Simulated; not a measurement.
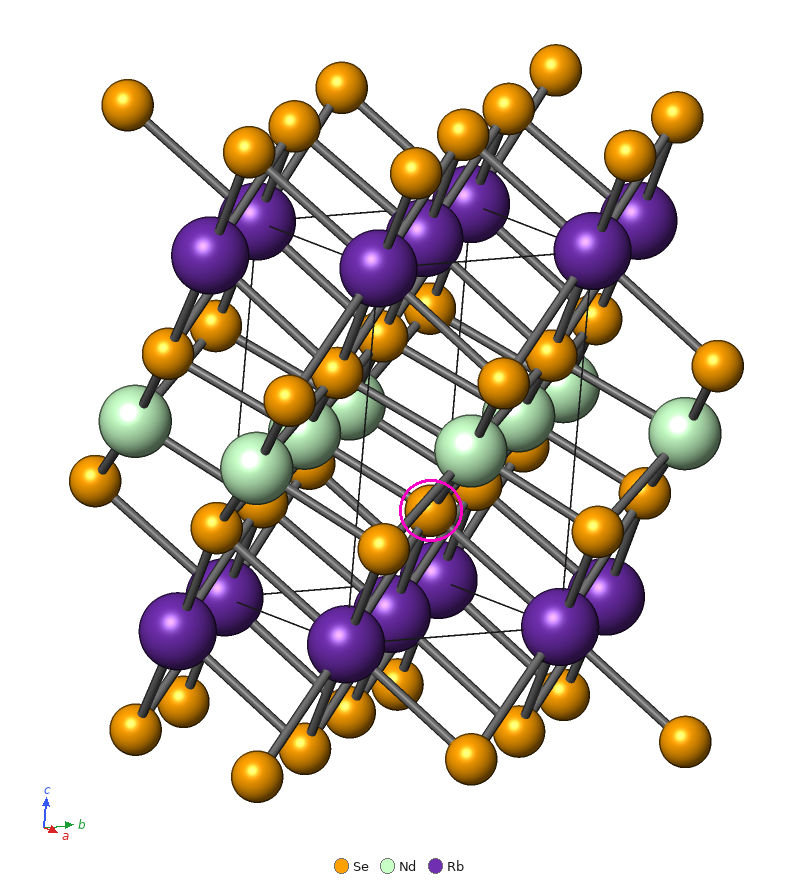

Structure drawing (ball-and-stick), viewed slightly off an axis. The frame is the unit cell; atoms at its boundary are shown with their periodic copies. Bonds that leave the box are completed with the atoms at their other ends.

Pairs joined by sticks: Nd–Se up to 3.62 Å, Rb–Se up to 4.18 Å (cut-off distances).

The composition is RbNdSe2.

### Which atoms are bonded to Nd?

Each Nd has six Se in a distorted octahedral arrangement.

### Look at the ringed atom: what is it and what does it bond to?

It is a selenium atom, bonded to three Nd and three Rb in a distorted octahedral arrangement.

### What does the coordination shell of Rb look like?

Six Se in a distorted octahedral arrangement.

### How far does the bonding extend?

With all bonds counted the structure is a three-dimensional framework. Leaving out the bonds to Rb, what remains is NdSe2 layers parallel to (001).

Provenance: a known structure type with the cell strained and the atoms shaken on purpose; not relaxed. It went into a calculation with the program.

At this level of theory the cell isn't at rest (forces up to 0.6 eV/Å), so its distances can differ from those at equilibrium, the more so the softer the solid.

Timing: the run behind this (8 atoms in its input) needed 4.5 min (wall time) on one thread (processor not recorded). The program was a development build.
